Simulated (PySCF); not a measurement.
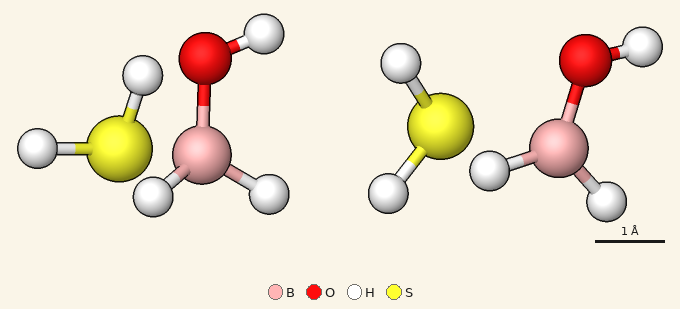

Two geometries of BH$_{5}$SO (started from a transition state, displaced along its imaginary mode), drawn at one scale. One is the start of a relaxation, the other its converged end. A ball-and-stick model, seen at a tilt.

All numbers below come from RKS PBE0-D4/def2-TZVP, density fitting (PySCF). 

Which of the two is the end point?

The right one is the relaxed one. After 46 geometry steps the energy has fallen by 0.829 eV. An H atom moves most after the best rigid fit: 1.22 Å. By element the largest moves are H 1.22 Å, O 0.67 Å, S 0.58 Å, B 0.42 Å. Among the contacts that change: B–S 2.163 → 3.058 Å, H–S 1.225 → 1.342 Å, B–O 1.422 → 1.354 Å, B–H 1.216 → 1.198 Å. Among the angles between lasting bonds that change: H–B–H 116.7° → 122.2°. Cost: 4.2 min on 4 threads of Arm Neoverse V1 (shared host).
